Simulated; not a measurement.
# STM images of Ag(211)

Constant-current images of Ag(211), simulated with PBE-D3(BJ), 20 × 10 k-points in the plane, at a sample bias of −0.5 V and +0.5 V. Heights count from the topmost atom.

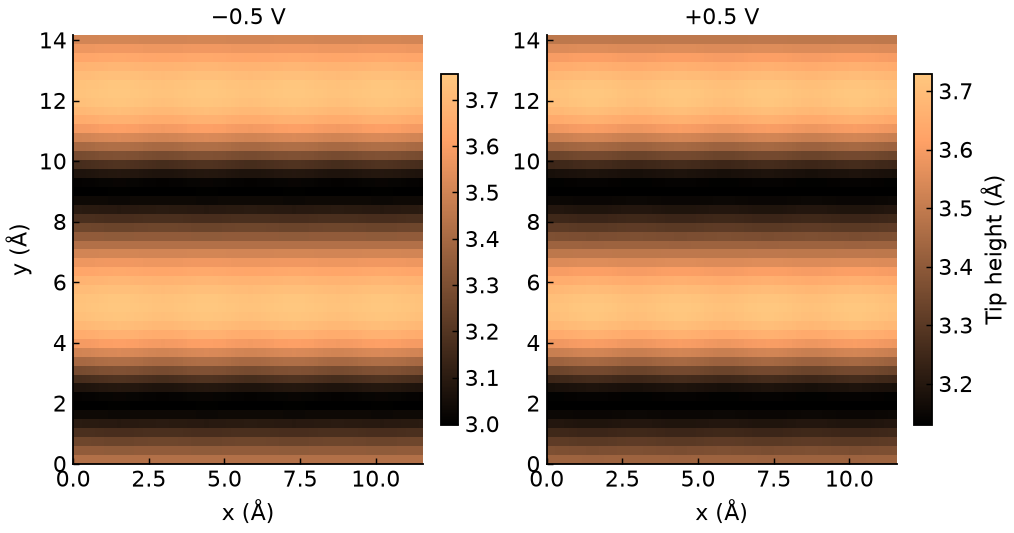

At −0.5 V, where electrons tunnel out of filled states of the sample, the tip stands highest along rows of Ag atoms, the edges of this face's steps, and its height varies by 0.76 Å. At +0.5 V, where electrons tunnel into empty states of the sample, the tip stands highest along rows of Ag atoms, the edges of this face's steps, and its height varies by 0.60 Å. Both polarities show the maximum at the same kind of site. The images rest on the density of states at the tip's centre (Tersoff–Hamann), without a real tip's shape or forces.

The run (SCF and DOS, PBE-D3(BJ), Ag, 11 atoms, k-mesh 20×10×1, cutoff 420 eV) took 2.2 min on 4 threads of Intel Xeon Platinum 8488C (Sapphire Rapids), shared host.
